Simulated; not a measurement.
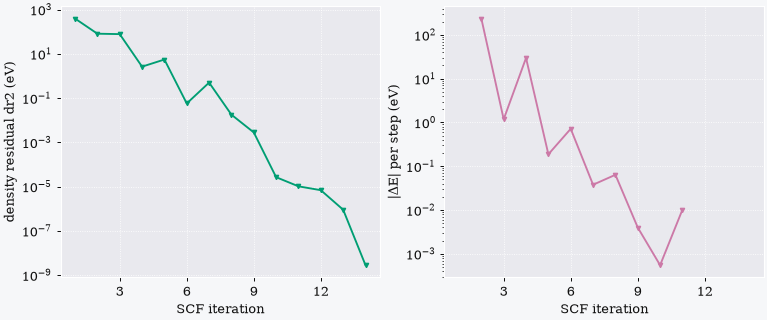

The plot shows the SCF iterations of a calculation: density residual dr2, step-to-step change of the Harris–Foulkes energy. Energy differences below 3 × 10⁻⁶ eV aren't drawn. The starting density is a sum of atomic densities corrected by a trained network.

SnSe (2 atoms in the cell), run with an electronic-structure code.

```
crystal:
  lattice:
    - [0.0, 3.0021131514, 3.0021131514]
    - [3.0021131514, 0.0, 3.0021131514]
    - [3.0021131514, 3.0021131514, 0.0]
  atoms:
    - { symbol: Sn, position: [0.0, 0.0, 0.0] }
    - { symbol: Se, position: [0.5, 0.5, 0.5] }
kpoints:
  mp_grid: { grid: [6, 6, 6] }
hamiltonian:
  xc: pbe
scf:
  occupations: { method: fixed }
  n_extra_bands: 4
  max_iter: 100
output:
  forces: true
  stress: true
  eigenvalues: true
basis:
  ecutwfc: 80
```

Launched with:
```bash
dft run input.yaml --threads 4 --pin off --max-ram 3686MiB --backend cpu --events-out ev --progress --plain --runs-dir out
```

Question: How did this run end?

Answer: The run converged; it took 14 iterations. The residual falls unevenly and jumps up by a factor of two or more twice on the way down.

Question: Read the residual at the first and at the last step drawn.

Answer: It starts near 400 and ends near 3 × 10⁻⁹ eV.

Question: Is anything amiss with this input?

Answer: The cutoff lies under the one recommended for these potentials, so the energies aren't converged.

Time and hardware: the run behind this (2 atoms in its input) took 0.54 s of wall time on 4 threads (processor not recorded). The program was a development build.
